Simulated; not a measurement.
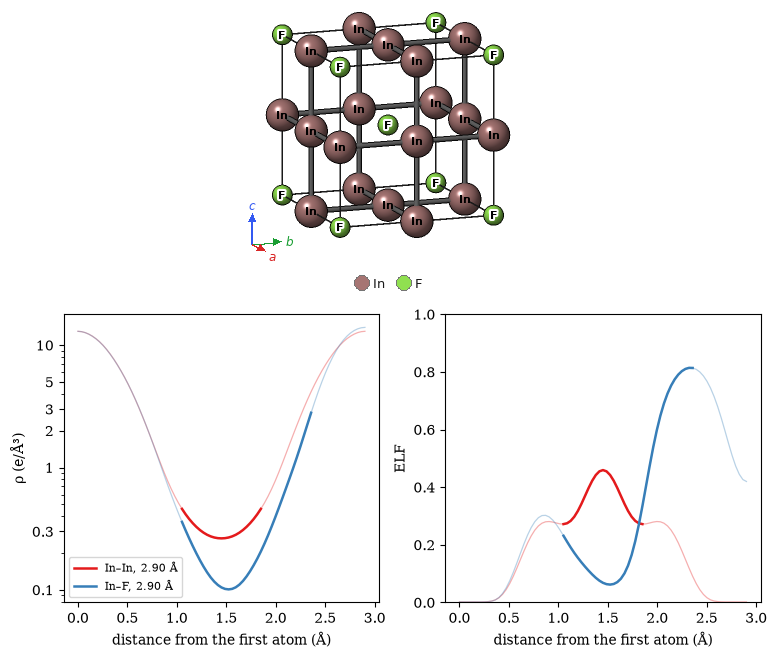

The picture shows: In$_{3}$F. Valence pseudo-density and electron localisation function along straight lines between neighbouring atoms. Thin, pale parts lie inside the atomic spheres. The structure is drawn too.

Space group Im-3m; a generated structure, not necessarily the stable one.

Theory: Kohn-Sham DFT of a periodic cell, PBE, built-in PAW.

Core electrons are frozen (PAW), and the valence fields are smoothed inside the atomic spheres.

### Compare the contacts.

In–In (2.90 Å): ρ at the midpoint is about 0.26 e/Å³; the ELF is about 0.45 at the midpoint.
In–F (2.90 Å): ρ at the midpoint is about 0.1 e/Å³; the ELF is about 0.05 at the midpoint; no localised pair shows between them.

Timing: the PBE relaxation behind this (4 atoms in its input) took 1 s of wall time on 2 threads of Intel Xeon 6975P-C (Granite Rapids), with a peak memory of 0.4 GiB. The host was shared with other jobs. The program was a development build.
